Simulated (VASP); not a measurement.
NaF: workfunction calculation (part 1 of 2)

The run: workfunction calculation of NaF (slab, 10 atoms in the cell). Method and program: Kohn-Sham DFT of a periodic cell, PBE, VASP PAW PBE potentials, recommended, no spin polarisation (VASP 6.6.1).

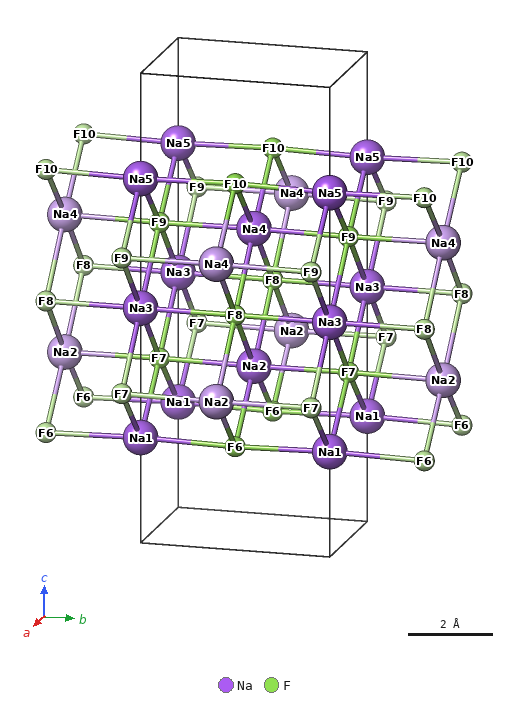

The structure (ball-and-stick view of the cell of the calculation, seen slightly off an axis; neighbours outside the cell are drawn fainter; atoms are numbered from 1 in the order of the input).

**INCAR**
```
SYSTEM = NaF
PREC     = Accurate       ! precision mode
ENCUT    = 520            ! plane-wave cutoff, eV
EDIFF    = 1E-6           ! SCF threshold, eV
ISMEAR   = 0              ! smearing method
SIGMA    = 0.03           ! smearing width, eV
LREAL    = .FALSE.        ! projectors in reciprocal space
LASPH    = .TRUE.         ! aspherical terms in the spheres
NELM     = 100            ! most SCF steps
ALGO     = Normal         ! electronic algorithm
ISIF     = 2              ! what is computed and relaxed
LWAVE    = .FALSE.        ! write WAVECAR
LCHARG   = .TRUE.         ! write CHGCAR
LDIPOL   = .TRUE.       
IDIPOL   = 3            
DIPOL    = 0.5 0.5 0.500
GGA      = PE             ! functional
LVHAR    = .TRUE.       
LVACPOTAV= .TRUE.       
KPAR     = 4
```

**KPOINTS**
```
regular mesh
0
G
  8 6 1
  0 0 0
```

**POSCAR**
```
NaF                                     
1.0
    3.3190602400      0.0000000000      0.0000000000
    0.0000000000      4.6938600000      0.0000000000
    0.0000000000      0.0000000000     11.6381115600
  Na              F             
     5     5
Direct
     0.0000000000000000    0.0000000000000000    0.2243191843171316
     0.5000000000000000    0.5000000000000000    0.3535657592551401
     0.0000000000000000    0.0000000000000000    0.5000000000000000
     0.5000000000000000    0.5000000000000000    0.6464429507448628
     0.0000000000000000    0.0000000000000000    0.7756808156828683
     0.0000000000000000    0.5000000000000000    0.2198657982042498
     0.5000000000000000    0.0000000000000000    0.3555465179390502
     0.0000000000000000    0.5000000000000000    0.5000000000000000
     0.5000000000000000    0.0000000000000000    0.6444621920609529
     0.0000000000000000    0.5000000000000000    0.7801342017957503
```

Machine: 4 threads of Intel Xeon @ 2.50GHz (Skylake/Cascade Lake), 160 GiB of memory available, shared host.

Launch command:
```bash
cat potpaw_PBE.64/Na_pv/POTCAR potpaw_PBE.64/F/POTCAR > POTCAR
mpirun -np 4 vasp_std > vasp.out
```

**OSZICAR**
```
N       E                     dE             d eps       ncg     rms          rms(c)
DAV:   1     0.938715285620E+03    0.93872E+03   -0.36967E+04  1706   0.190E+03
DAV:   2     0.872098416990E+02   -0.85151E+03   -0.82148E+03  1936   0.534E+02
DAV:   3    -0.419137388485E+02   -0.12912E+03   -0.12800E+03  1896   0.220E+02
DAV:   4    -0.475324701944E+02   -0.56187E+01   -0.55945E+01  1944   0.499E+01
DAV:   5    -0.476754420107E+02   -0.14297E+00   -0.14281E+00  1956   0.797E+00    0.127E+01
DAV:   6    -0.421478523278E+02    0.55276E+01   -0.22220E+01  2398   0.256E+01    0.438E+00
DAV:   7    -0.419272232602E+02    0.22063E+00   -0.69680E-01  2362   0.610E+00    0.273E+00
DAV:   8    -0.416606440600E+02    0.26658E+00   -0.29290E-01  2434   0.937E+00    0.472E-01
DAV:   9    -0.416318382253E+02    0.28806E-01   -0.13617E-01  2394   0.380E+00    0.381E-01
DAV:  10    -0.416231555032E+02    0.86827E-02   -0.50748E-02  2252   0.343E+00    0.234E-01
DAV:  11    -0.416252016622E+02   -0.20462E-02   -0.29393E-02  2118   0.163E+00    0.150E-01
DAV:  12    -0.416253034213E+02   -0.10176E-03   -0.53660E-03  2282   0.701E-01    0.469E-02
DAV:  13    -0.416252047577E+02    0.98664E-04   -0.91382E-04  2296   0.270E-01    0.264E-02
DAV:  14    -0.416252731729E+02   -0.68415E-04   -0.22300E-04  2098   0.182E-01    0.157E-02
DAV:  15    -0.416252789698E+02   -0.57969E-05   -0.50737E-05  2106   0.576E-02    0.648E-03
DAV:  16    -0.416252781091E+02    0.86067E-06   -0.87569E-06  1938   0.254E-02
   1 F= -.41625278E+02 E0= -.41625278E+02  d E =-.902594E-15
```

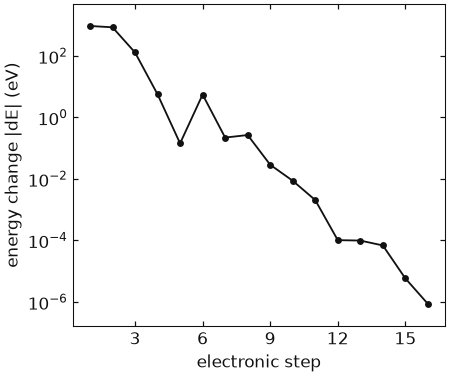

Convergence of the self-consistent field: energy change |dE| against the electronic step. It takes 16 electronic steps. The density is held fixed in the first few steps, and dE rises again when its update begins.

**Parts of OUTCAR**
```
SYSTEM = NaF
   PREC = Accurate
   ENCUT = 520
   EDIFF = 1E-6
   ISMEAR = 0
   LREAL = .FALSE.
   LASPH = .TRUE.
   NELM = 100
   ISIF = 2
   GGA = PE

 ion  position               nearest neighbor table
   1  0.000  0.000  0.224-   7 2.26   7 2.26   6 2.35   6 2.35
   2  0.500  0.500  0.354-   6 2.27   6 2.27   7 2.35   7 2.35
   3  0.000  0.000  0.500-   8 2.35   8 2.35
   4  0.500  0.500  0.646-  10 2.27  10 2.27   9 2.35   9 2.35
   5  0.000  0.000  0.776-   9 2.26   9 2.26  10 2.35  10 2.35
   6  0.000  0.500  0.220-   2 2.27   2 2.27   1 2.35   1 2.35
   7  0.500  0.000  0.356-   1 2.26   1 2.26   2 2.35   2 2.35
   8  0.000  0.500  0.500-   3 2.35   3 2.35
   9  0.500  0.000  0.644-   5 2.26   5 2.26   4 2.35   4 2.35
  10  0.000  0.500  0.780-   4 2.27   4 2.27   5 2.35   5 2.35

  LATTYP: Found a simple orthorhombic cell.
 ALAT       =     3.3190602400
 B/A-ratio  =     1.4142135606
 C/A-ratio  =     3.5064478251

  Lattice vectors:

 A1 = (   3.3190602400,   0.0000000000,   0.0000000000)
 A2 = (   0.0000000000,   4.6938600000,   0.0000000000)
 A3 = (   0.0000000000,   0.0000000000,  11.6381115600)

Analysis of symmetry for initial positions (statically):
=====================================================================
 Subroutine PRICEL returns:
 Original cell was already a primitive cell.

 Routine SETGRP: Setting up the symmetry group for a
 simple orthorhombic supercell.

 Subroutine GETGRP returns: Found  8 space group operations
 (whereof  8 operations were pure point group operations)
 out of a pool of  8 trial point group operations.

The static configuration has the point symmetry D_2h.

Analysis of symmetry for dynamics (positions and initial velocities):
=====================================================================
 Subroutine PRICEL returns:
 Original cell was already a primitive cell.

 Routine SETGRP: Setting up the symmetry group for a
 simple orthorhombic supercell.

 Subroutine GETGRP returns: Found  8 space group operations
 (whereof  8 operations were pure point group operations)
 out of a pool of  8 trial point group operations.

The dynamic configuration has the point symmetry D_2h.

 Subroutine INISYM returns: Found  8 space group operations
 (whereof  8 operations are pure point group operations),
 and found     1 'primitive' translations

----------------------------------------------------------------------------------------

                                     Primitive cell

  volume of cell :     181.3125

  direct lattice vectors                    reciprocal lattice vectors
     3.319060240  0.000000000  0.000000000     0.301290103  0.000000000  0.000000000
     0.000000000  4.693860000  0.000000000     0.000000000  0.213044275  0.000000000
     0.000000000  0.000000000 11.638111560     0.000000000  0.000000000  0.085924593

  length of vectors
     3.319060240  4.693860000 11.638111560     0.301290103  0.213044275  0.085924593

  position of ions in fractional coordinates (direct lattice)
     0.000000000  0.000000000  0.224319184
     0.500000000  0.500000000  0.353565759
     0.000000000  0.000000000  0.500000000
     0.500000000  0.500000000  0.646442951
     0.000000000  0.000000000  0.775680816
     0.000000000  0.500000000  0.219865798
     0.500000000  0.000000000  0.355546518
     0.000000000  0.500000000  0.500000000
     0.500000000  0.000000000  0.644462192
     0.000000000  0.500000000  0.780134202

  ion indices of the primitive-cell ions
   primitive index   ion index
                 1           1
                 2           2
                 3           3
                 4           4
                 5           5
                 6           6
                 7           7
                 8           8
                 9           9
                10          10

----------------------------------------------------------------------------------------

 KPOINTS: regular mesh

Automatic generation of k-mesh.
 Grid dimensions read from file:
 generate k-points for:    8    6    1

 Generating k-lattice:

  Cartesian coordinates                     Fractional coordinates (reciprocal lattice)
     0.037661263  0.000000000  0.000000000     0.125000000  0.000000000  0.000000000
     0.000000000  0.035507379  0.000000000     0.000000000  0.166666667  0.000000000
     0.000000000  0.000000000  0.085924593     0.000000000  0.000000000  1.000000000

  Length of vectors
     0.037661263  0.035507379  0.085924593

  Shift w.r.t. Gamma in fractional coordinates (k-lattice)
     0.000000000  0.000000000  0.000000000

 Subroutine IBZKPT returns following result:
 ===========================================

 Found     20 irreducible k-points:

 Following reciprocal coordinates:
            Coordinates               Weight
  0.000000  0.000000  0.000000      1.000000
  0.125000  0.000000  0.000000      2.000000
  0.250000  0.000000  0.000000      2.000000
  0.375000  0.000000  0.000000      2.000000
  0.500000  0.000000  0.000000      1.000000
  0.000000  0.166667  0.000000      2.000000
  0.125000  0.166667  0.000000      4.000000
  0.250000  0.166667  0.000000      4.000000
  0.375000  0.166667  0.000000      4.000000
  0.500000  0.166667  0.000000      2.000000
  0.000000  0.333333  0.000000      2.000000
  0.125000  0.333333  0.000000      4.000000
  0.250000  0.333333  0.000000      4.000000
  0.375000  0.333333  0.000000      4.000000
  0.500000  0.333333  0.000000      2.000000
  0.000000  0.500000  0.000000      1.000000
  0.125000  0.500000  0.000000      2.000000
  0.250000  0.500000  0.000000      2.000000
  0.375000  0.500000  0.000000      2.000000
  0.500000  0.500000  0.000000      1.000000
   k-points           NKPTS =     20   k-points in BZ     NKDIM =     20   number of bands    NBANDS=     42
   number of dos      NEDOS =    301   number of ions     NIONS =     10
   total plane-waves  NPLWV =  90720
   dimension x,y,z NGX =    28 NGY =   36 NGZ =   90
   dimension x,y,z NGXF=    56 NGYF=   72 NGZF=  180
   ions per type =               5   5
   NGX,Y,Z   is equivalent  to a cutoff of  14.02, 12.75, 12.86 a.u.
   NGXF,Y,Z  is equivalent  to a cutoff of  28.05, 25.50, 25.71 a.u.
 SYSTEM =  NaF
   PREC   = accura    normal or accurate (medium, high low for compatibility)
   ISTART =      0    job   : 0-new  1-cont  2-samecut
   ICHARG =      2    charge: 1-file 2-atom 10-const
   ISPIN  =      1    spin polarized calculation?
   LNONCOLLINEAR =      F non collinear calculations
   LSORBIT =      F    spin-orbit coupling
   LASPH  =      T    aspherical Exc in radial PAW
   ENCUT  =  520.0 eV  38.22 Ry    6.18 a.u.   6.17  8.73 21.64*2*pi/ulx,y,z
   NELM   =    100;   NELMIN=  2; NELMDL= -5     # of ELM steps
   EDIFF  = 0.1E-05   stopping-criterion for ELM
   LREAL  =      F    real-space projection
   EDIFFG = 0.1E-04   stopping-criterion for IOM
   NSW    =      0    number of steps for IOM
   IBRION =     -1    ionic relax: 0-MD 1-quasi-New 2-CG
   NFREE  =      0    steps in history (QN), initial steepest desc. (CG)
   ISIF   =      2    stress and relaxation
   ISYM   =      2    0-nonsym 1-usesym 2-fastsym
   POTIM  = 0.5000    time-step for ionic-motion
   TEBEG  =    0.0;   TEEND  =   0.0 temperature during run
   PSTRESS=    0.0 pullay stress
   NELECT =      70.0000    total number of electrons
   NUPDOWN=      -1.0000    fix difference up-down
   EMIN   =  10.00;   EMAX   =-10.00  energy-range for DOS
   EFERMI =   0.00;   METHOD = LEGACY
   ISMEAR =     0;   SIGMA  =   0.03  broadening in eV -4-tet -1-fermi 0-gaus
   EFERMI_NEDOS =   21; number of points for ismear=-14 and -15
   IALGO  =     38    algorithm
   IMIX   =      4    mixing-type and parameters
     AMIX     =   0.40;   BMIX     =  1.00
     AMIX_MAG =   1.60;   BMIX_MAG =  1.00
  volume/ion in A,a.u.               =      18.13       122.36
  Fermi-wavevector in a.u.,A,eV,Ry     =   1.192060  2.252667 19.333987  1.421008
  Thomas-Fermi vector in A             =   2.328107
   LORBIT       =      0    0 simple, 1 ext, 2 COOP (PROOUT), +10 PAW based schemes
   GGA     = PE    functional components
   LHFCALC =     F    Hartree Fock is set to
   AEXX    =    0.0000 exact exchange contribution
   IVDW    =     0    specifies the selected vdW correction
   LEPSILON=     F    determine dielectric tensor
   LRPA    =     F    only Hartree local field effects (RPA)
 non-spin polarized calculation
 Gauss-broadening in eV      SIGMA  =   0.03
  energy-cutoff  :      520.00
  volume of cell :      181.31
 maximum number of plane-waves:      4926
 NGX is ok and might be reduce to    28
   NGX = 13   NGY = 17   NGZ = 43

 number of electron      70.0000029 magnetization

 dipolmoment           0.000000      0.000000     -0.000771 electrons x Angstroem

 Free energy of the ion-electron system (eV)
  ---------------------------------------------------
  ext. energy  EPLUGINS =         0.00000000
  ---------------------------------------------------
  free energy    TOTEN  =       -41.62527811 eV

  energy without entropy =      -41.62527811  energy(sigma->0) =      -41.62527811

 E-fermi :  -2.7144     XC(G=0):  -7.0851     alpha+bet : -6.5902

 val. band max:       -2.8707669238   @ k =   0.0000   0.0000   0.0000
 cond. band min:       1.4953154599   @ k =   0.0000   0.0000   0.0000
 fundamental gap:      4.3660823837
 Fermi energy:        -2.7144211189
```

Timing: the VASP run behind this took 85 s of wall time on 4 MPI ranks of Intel Xeon Platinum 8175M (Skylake/Cascade Lake). The machine was shared, so the time is rough.
